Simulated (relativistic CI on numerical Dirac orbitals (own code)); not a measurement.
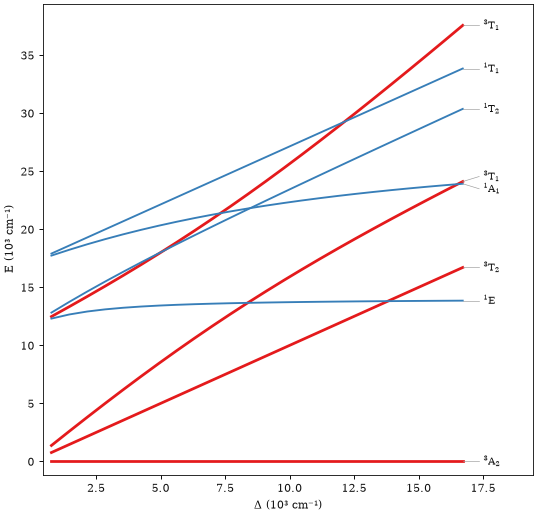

Term energies above the ground term against the cubic field splitting, with B = 770 cm⁻¹, C = 3,950 cm⁻¹. Parametric ligand-field model of a d shell (Racah B and C, crystal field, no spin-orbit coupling), computed by exact diagonalisation. Parity subscripts are left off.

### For which dⁿ configuration and site is this Tanabe–Sugano diagram drawn?

d² in a tetrahedral field (d⁸ in an octahedral field gives the same diagram). The ground term is ³A₂ over the whole range. At Δ = 13,940 cm⁻¹ the lowest spin-allowed transitions from ³A₂ go to ³T₂ at 13,900 cm⁻¹ (717 nm), ³T₁ at 20,900 cm⁻¹ (479 nm) and ³T₁ at 32,500 cm⁻¹ (308 nm).
